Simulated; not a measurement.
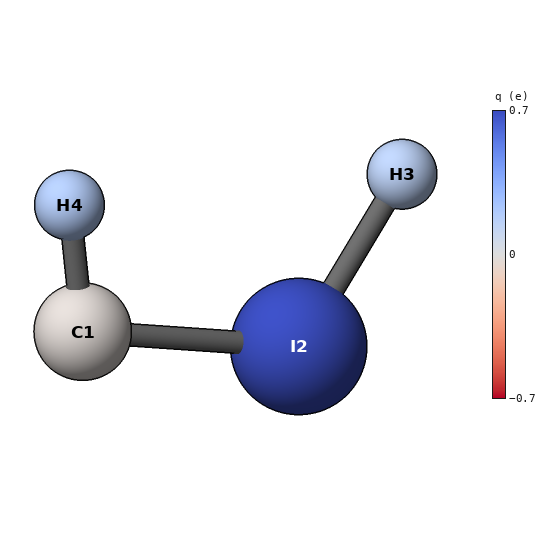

Atoms are coloured by their Mulliken charges. State: charge +1, singlet. Computed geometry: PBE-D4/def2-SVP optimisation. No frequency run is at hand to confirm it as a minimum. Level of theory: RKS PBE-D4/def2-SVP, core potentials on I.

List the Mulliken charges.

```
atom  value (e)
  C1      −0.02
  I2       0.69
  H3       0.15
  H4       0.18
```

Mulliken values depend strongly on the basis set and can even reverse the polarity of a bond.

The run behind this (4 atoms in its input) took 6 s (wall time) on 2 threads of Arm Neoverse V1. The host was shared, and the program was a development build.
